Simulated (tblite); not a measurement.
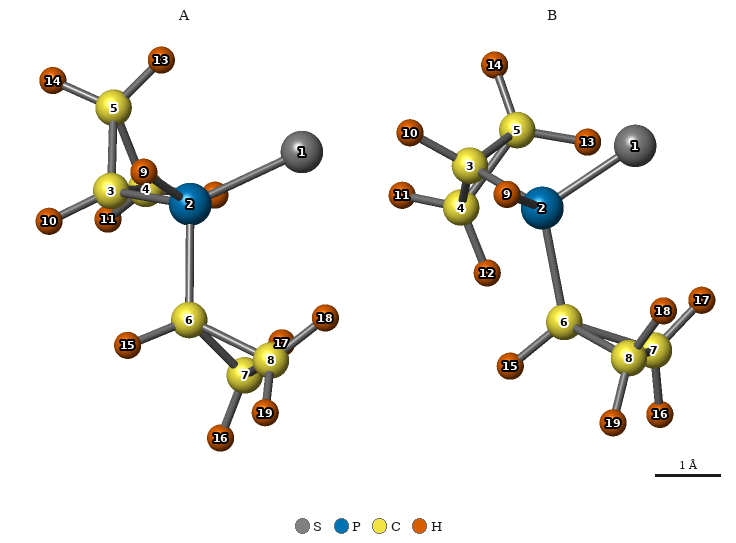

Two geometries of C₆H₁₁PS, drawn at one scale. One is the start of a relaxation, the other its converged end. The picture is a ball-and-stick view, seen from a free direction.

Level of theory: GFN2-xTB geometry optimisation, gas phase (tblite). 

Question: Which of the two is the end point?

Answer: Structure A is the relaxed one. The largest move after the best rigid fit is that of H12, 1.92 Å. By element the largest moves are H 1.92 Å, C 0.90 Å, S 0.63 Å, P 0.27 Å. Some distances before and after: S1–P2 1.730 → 1.927 Å, C4–H11 1.126 → 1.079 Å, P2–C3 1.790 → 1.823 Å, C6–C8 1.533 → 1.501 Å. Among the angles between lasting bonds that change: S1–P2–C3 106.7° → 116.2°, S1–P2–H9 105.8° → 115.3°, C3–P2–C6 112.9° → 104.2°. Groups turn about P2–C3 by about 65°, P2–C6 by about 35°. Over 143 geometry steps the energy falls by 182.1 kJ/mol.
